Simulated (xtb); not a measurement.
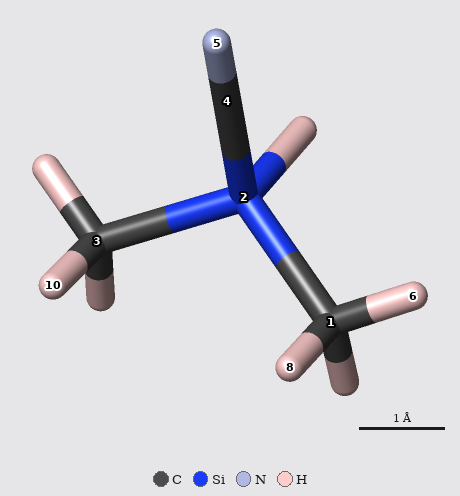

Fig. 1: The structure as given in the input (stick view, seen at a tilt; atoms are numbered from 1 in the order of the input).

# Run report: C3H7NSi, frequency calculation (part 1 of 2)

C3H7NSi, computed with GFN2-xTB (xtb 6.7.1 later snapshot).

The geometry was optimised with GFN2-xTB.

## The input (geom.xyz)
```
12

C     -1.59048    -0.41451    -0.33100
Si    -0.02729     0.21383     0.54399
C      1.52108    -0.73628    -0.00721
C      0.21159     1.99788     0.02105
N      0.35788     3.08769    -0.30067
H     -2.46168     0.17210    -0.05311
H     -1.79371    -1.44960    -0.06999
H     -1.49114    -0.36084    -1.41237
H     -0.17681     0.23879     2.00565
H      1.65714    -0.68638    -1.08475
H      1.45299    -1.78536     0.26784
H      2.41773    -0.33250     0.45467
```

Launch command:
```bash
xtb geom.xyz --ptb --raman --hess --chrg 0 -P 1 > run.log
```

## Log
```
* xtb version 6.7.1
   ID    Z sym.   atoms
    1    6 C      1, 3, 4
    2   14 Si     2
    3    7 N      5
    4    1 H      6-12

           -------------------------------------------------
          |                Calculation Setup                |
           -------------------------------------------------

          program call               : xtb geom.xyz --ptb --raman --hess --chrg 0 -P 1
          coordinate file            : geom.xyz
          omp threads                :                     1

           -------------------------------------------------
          |                 G F N 2 - x T B                 |
           -------------------------------------------------

      * Hamiltonian:
        H0-scaling (s, p, d)           1.850000    2.230000    2.230000
        zeta-weighting                 0.500000
      * Dispersion:
        s8                             2.700000
        a1                             0.520000
        a2                             5.000000
        s9                             5.000000
      * Repulsion:
        kExp                           1.500000    1.000000
        rExp                           1.000000
      * Coulomb:
        alpha                          2.000000
        third order                    shell-resolved
        anisotropic                    true
        a3                             3.000000
        a5                             4.000000
        cn-shift                       1.200000
        cn-exp                         4.000000
        max-rad                        5.000000

          ...................................................
          :                      SETUP                      :
          :.................................................:
          :  # basis functions                  33          :
          :  # atomic orbitals                  32          :
          :  # shells                           18          :
          :  # electrons                        28          :
          :  max. iterations                   250          :
          :  Hamiltonian                  GFN2-xTB          :
          :  restarted?                      false          :
          :  GBSA solvation                  false          :
          :  PC potential                    false          :
          :  electronic temp.          300.0000000     K    :
          :  accuracy                    1.0000000          :
          :  -> integral cutoff          0.2500000E+02      :
          :  -> integral neglect         0.1000000E-07      :
          :  -> SCF convergence          0.1000000E-05 Eh   :
          :  -> wf. convergence          0.1000000E-03 e    :
          :  Broyden damping             0.4000000          :
          :  net charge                          0          :
          :  unpaired electrons                  0          :
          ...................................................

 iter      E             dE          RMSdq      gap      omega  full diag
   1    -14.7526313 -0.147526E+02  0.620E+00    4.91       0.0  T
   2    -14.7995219 -0.468906E-01  0.347E+00    4.66       1.0  T
   3    -14.7954920  0.402990E-02  0.257E+00    4.40       1.0  T
   4    -14.8271345 -0.316425E-01  0.113E+00    4.51       1.0  T
   5    -14.8307624 -0.362791E-02  0.552E-01    4.42       1.0  T
   6    -14.8306462  0.116154E-03  0.234E-01    4.41       1.0  T
   7    -14.8308329 -0.186616E-03  0.971E-02    4.41       1.0  T
   8    -14.8308456 -0.127865E-04  0.185E-02    4.41       1.6  T
   9    -14.8308458 -0.113500E-06  0.964E-03    4.41       3.0  T
  10    -14.8308460 -0.198574E-06  0.137E-03    4.41      21.1  T
  11    -14.8308460 -0.401676E-08  0.420E-04    4.41      68.7  T
  12    -14.8308460 -0.727471E-09  0.231E-04    4.41     125.1  T

   *** convergence criteria satisfied after 12 iterations ***

         #    Occupation            Energy/Eh            Energy/eV
      -------------------------------------------------------------
         1        2.0000           -0.7474097             -20.3381
       ...           ...                  ...                  ...
         8        2.0000           -0.4766785             -12.9711
         9        2.0000           -0.4758147             -12.9476
        10        2.0000           -0.4747378             -12.9183
        11        2.0000           -0.4733041             -12.8793
        12        2.0000           -0.4296703             -11.6919
        13        2.0000           -0.4177012             -11.3662
        14        2.0000           -0.4026699             -10.9572 (HOMO)
        15                         -0.2406742              -6.5491 (LUMO)
        16                         -0.2372826              -6.4568
        17                         -0.1767657              -4.8100
        18                         -0.1441192              -3.9217
        19                         -0.1228100              -3.3418
       ...                                ...                  ...
        32                          1.0715531              29.1584
      -------------------------------------------------------------
                  HL-Gap            0.1619957 Eh            4.4081 eV
             Fermi-level           -0.3216720 Eh           -8.7531 eV

 SCC (total)                   0 d,  0 h,  0 min,  0.008 sec
 SCC setup                      ...        0 min,  0.000 sec (  1.141%)
 Dispersion                     ...        0 min,  0.000 sec (  0.804%)
 classical contributions        ...        0 min,  0.000 sec (  0.144%)
 integral evaluation            ...        0 min,  0.001 sec ( 12.572%)
 iterations                     ...        0 min,  0.004 sec ( 55.461%)
 molecular gradient             ...        0 min,  0.002 sec ( 28.716%)
 printout                       ...        0 min,  0.000 sec (  0.981%)

         :::::::::::::::::::::::::::::::::::::::::::::::::::::
         ::                     SUMMARY                     ::
         :::::::::::::::::::::::::::::::::::::::::::::::::::::
         :: total energy             -14.578115730929 Eh    ::
         :: gradient norm              0.000043901761 Eh/a0 ::
         :: HOMO-LUMO gap              4.408127612501 eV    ::
         ::.................................................::
         :: SCC energy               -14.830828164785 Eh    ::
         :: -> isotropic ES            0.023442702154 Eh    ::
         :: -> anisotropic ES          0.003029194184 Eh    ::
         :: -> anisotropic XC          0.022440436782 Eh    ::
         :: -> dispersion             -0.006661192515 Eh    ::
         :: repulsion energy           0.252712433856 Eh    ::
         :: add. restraining           0.000000000000 Eh    ::
         :: total charge               0.000000000000 e     ::
         :::::::::::::::::::::::::::::::::::::::::::::::::::::

           -------------------------------------------------
          |                Numerical Hessian                |
           -------------------------------------------------
step length          :   0.00500
SCC accuracy         :   0.30000
Hessian scale factor :   1.00000
frozen atoms in %    :   0.00000    0
RMS gradient         :   0.00004
estimated CPU  time      0.01 min
Hessian matrix computed using GFN2-xTB.

           -------------------------------------------------
          |                      P T B                      |
           -------------------------------------------------

                              @@@ @

Calculating vibrational intensities using PTB ...
estimated CPU  time      0.07 min
... done.

writing file <hessian>, containing the non-mass-weighted Hessian matrix in atomic units (Eₕ/Bohr²).

 projected vibrational frequencies (cm⁻¹)
eigval :       -0.00    -0.00    -0.00     0.00     0.00     0.00
eigval :      106.47   110.57   113.88   146.84   181.80   324.16
eigval :      335.05   586.15   606.74   626.26   713.08   765.80
eigval :      800.06   836.24   841.90   862.72  1373.32  1375.71
eigval :     1476.64  1480.17  1480.62  1484.88  2210.52  2353.35
eigval :     3028.00  3031.50  3033.52  3037.45  3038.88  3042.66
           -------------------------------------------------
          |                Property Printout                |
           -------------------------------------------------

    * Orbital Energies and Occupations

         #    Occupation            Energy/Eh            Energy/eV
      -------------------------------------------------------------
         1        2.0000           -0.7474108             -20.3381
         2        2.0000           -0.6351105             -17.2822
         3        2.0000           -0.5847743             -15.9125
         4        2.0000           -0.5679040             -15.4535
         5        2.0000           -0.4928676             -13.4116
         6        2.0000           -0.4836720             -13.1614
         7        2.0000           -0.4802446             -13.0681
         8        2.0000           -0.4766790             -12.9711
         9        2.0000           -0.4758144             -12.9476
        10        2.0000           -0.4747381             -12.9183
        11        2.0000           -0.4733044             -12.8793
        12        2.0000           -0.4296708             -11.6919
        13        2.0000           -0.4177014             -11.3662
        14        2.0000           -0.4026705             -10.9572 (HOMO)
        15                         -0.2406750              -6.5491 (LUMO)
        16                         -0.2372834              -6.4568
        17                         -0.1767674              -4.8101
        18                         -0.1441202              -3.9217
        19                         -0.1228111              -3.3419
        20                         -0.0204543              -0.5566
        21                         -0.0020644              -0.0562
        22                          0.1091783               2.9709
        23                          0.1864797               5.0744
        24                          0.1979863               5.3875
        25                          0.2078947               5.6571
       ...                                ...                  ...
        32                          1.0715523              29.1584
      -------------------------------------------------------------
                  HL-Gap            0.1619955 Eh            4.4081 eV
             Fermi-level           -0.3216728 Eh           -8.7532 eV

     #   Z          covCN         q      C6AA      α(0)
     1   6          3.650    -0.197    24.760     7.148
     2  14          3.546     0.473    99.831    19.252
     3   6          3.650    -0.197    24.759     7.148
     4   6          1.789    -0.000    31.230     9.032
     5   7          0.911    -0.209    25.540     7.309
     6   1          0.925     0.032     2.557     2.500
     7   1          0.925     0.031     2.579     2.511
     8   1          0.925     0.040     2.455     2.450
     9   1          0.917    -0.074     4.721     3.398
    10   1          0.925     0.040     2.455     2.450
    11   1          0.925     0.031     2.579     2.511
    12   1          0.925     0.032     2.557     2.500

 Mol. C6AA /au·bohr⁶  :       1765.280324
 Mol. C8AA /au·bohr⁸  :      53166.125224
 Mol. α(0) /au        :         68.211837

Wiberg/Mayer (AO) data.
largest (>0.10) Wiberg bond orders for each atom

 ---------------------------------------------------------------------------
     #   Z sym  total        # sym  WBO       # sym  WBO       # sym  WBO
 ---------------------------------------------------------------------------
     1   6      3.982 --     6      0.989     7      0.988     8      0.983
                             2      0.910
     2  14      3.668 --     1      0.910     3      0.910     9      0.880
                             4      0.847
     3   6      3.982 --    12      0.989    11      0.988    10      0.983
                             2      0.910
     4   6      3.875 --     5      2.928     2      0.847
     5   7      3.025 --     4      2.928
     6   1      0.999 --     1      0.989
     7   1      0.999 --     1      0.988
     8   1      0.998 --     1      0.983
     9   1      0.995 --     2      0.880
    10   1      0.998 --     3      0.983
    11   1      0.999 --     3      0.988
    12   1      0.999 --     3      0.989
 ---------------------------------------------------------------------------
```

Cost: the xtb run behind this (12 atoms in its input) needed 4.9 s (wall time) on one thread of Arm Neoverse N1. The host was shared with other jobs, which can slow a run.
